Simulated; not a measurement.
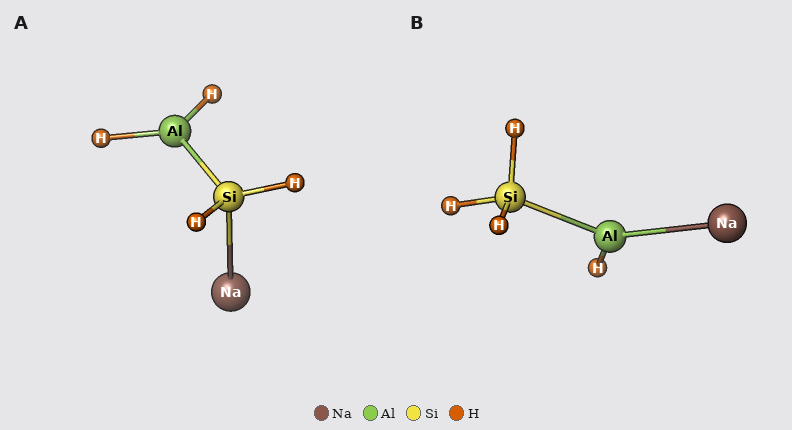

2 stationary structures of one formula. Geometries: PBE0-D4/def2-TZVP. Electronic energies: RHF-CCSD(T) (frozen core)/def2-TZVPP, without zero-point energy. No frequency run is at hand to confirm each as a minimum. Each is one conformer, not always the lowest.

Which is lowest in energy, and by how much?

Answer. A is lowest (Cs); B lies 3.2 kcal/mol above it.

Give E(B) − E(A) in kcal/mol at these levels too: PBE-D4/def2-TZVPP; RHF-CCSD(T) (frozen core)/def2-TZVPP; r2SCAN-D4/def2-TZVPP; ωB97M-V/def2-TZVPP; B3LYP-D4/def2-TZVPP; PBE0-D4/def2-TZVPP; PBE0-D4/def2-TZVP.

```
                               level  E(B) − E(A) (kcal/mol)
                   PBE-D4/def2-TZVPP                    +4.2
RHF-CCSD(T) (frozen core)/def2-TZVPP                    +3.2
                r2SCAN-D4/def2-TZVPP                    +5.4
                  ωB97M-V/def2-TZVPP                    +3.8
                 B3LYP-D4/def2-TZVPP                    +3.3
                  PBE0-D4/def2-TZVPP                    +3.5
                   PBE0-D4/def2-TZVP                    +3.4
```

Cost: 14 timed runs behind this (inputs of 7 atoms) needed 1.9 to 55 s of wall time each (median 3.7 s), on 2 threads of Arm Neoverse V2. For example: PBE-D4/def2-TZVPP (2 runs), 1.9 s each; PBE0-D4/def2-TZVP, 55 s. The times give a sense of scale, and aren't a controlled comparison. The hosts were shared, and the program was a development build.
